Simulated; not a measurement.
```yaml
atoms:
  - { symbol: C, position_ang: [-1.8650, 0.7794, -1.0036] }
  - { symbol: In, position_ang: [0.0171, 0.0089, -0.3702] }
  - { symbol: C, position_ang: [1.1751, -1.7766, -0.1892] }
  - { symbol: O, position_ang: [0.2119, 0.9116, 1.8424] }
  - { symbol: F, position_ang: [1.3265, 1.5838, -0.3181] }
  - { symbol: H, position_ang: [-2.3553, 1.2425, -0.1460] }
  - { symbol: H, position_ang: [-1.6943, 1.5438, -1.7625] }
  - { symbol: H, position_ang: [-2.5132, 0.0040, -1.4109] }
  - { symbol: H, position_ang: [2.1953, -1.5050, 0.0829] }
  - { symbol: H, position_ang: [0.7579, -2.4318, 0.5772] }
  - { symbol: H, position_ang: [1.1959, -2.3244, -1.1319] }
  - { symbol: H, position_ang: [0.7322, 0.4331, 2.4935] }
  - { symbol: H, position_ang: [0.8365, 1.4960, 1.3513] }
```

Geometry: PBE0-D4/def2-TZVP; core potentials replace the inner electrons of In.

Method: RKS PBE0-D4/def2-TZVPP.

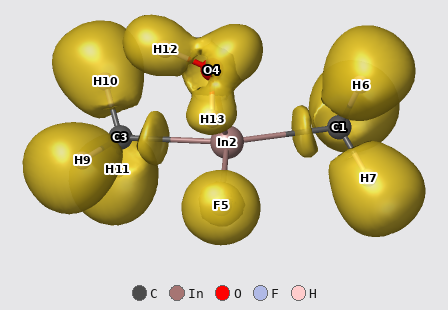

C2H8FInO (SMILES [CH3][In-]([CH3])([OH2+])[F]). Isosurface of the electron localisation function at 0.8 (yellow), seen from one side. Only the valence region is drawn (cores and ρ < 0.01 e/Å³ removed).

Q: What do the ELF domains correspond to?

A: At this value the surface marks out six regions around hydrogen nuclei, two lobes of the valence shell of C pointing towards In (polar bonds), one region wrapped around F (its valence shell) and one joined region spread over several atoms (H, O), in which their bonds and any lone pairs are merged.

Values along some short contacts:
In–F (2.05 Å): the ELF peaks at about 0.85 in the valence shell of F, 0.5 Å from its nucleus, and drops to about 0.10 between the two atoms. C–In (2.13 Å): the ELF peaks at about 0.90 in the valence shell of C, 0.7 Å from its nucleus, and drops to about 0.20 between the two atoms.

Run time: the PBE0-D4/def2-TZVPP single point behind this (13 atoms in its input) took 6.5 s (wall time) on 4 threads of Intel Xeon Platinum 8175M. Launch command: `dft run in.yaml --threads 4 --pin off --events-out ev --progress --plain --max-ram 11315MiB`. The host was shared with other jobs. The program was a development build.
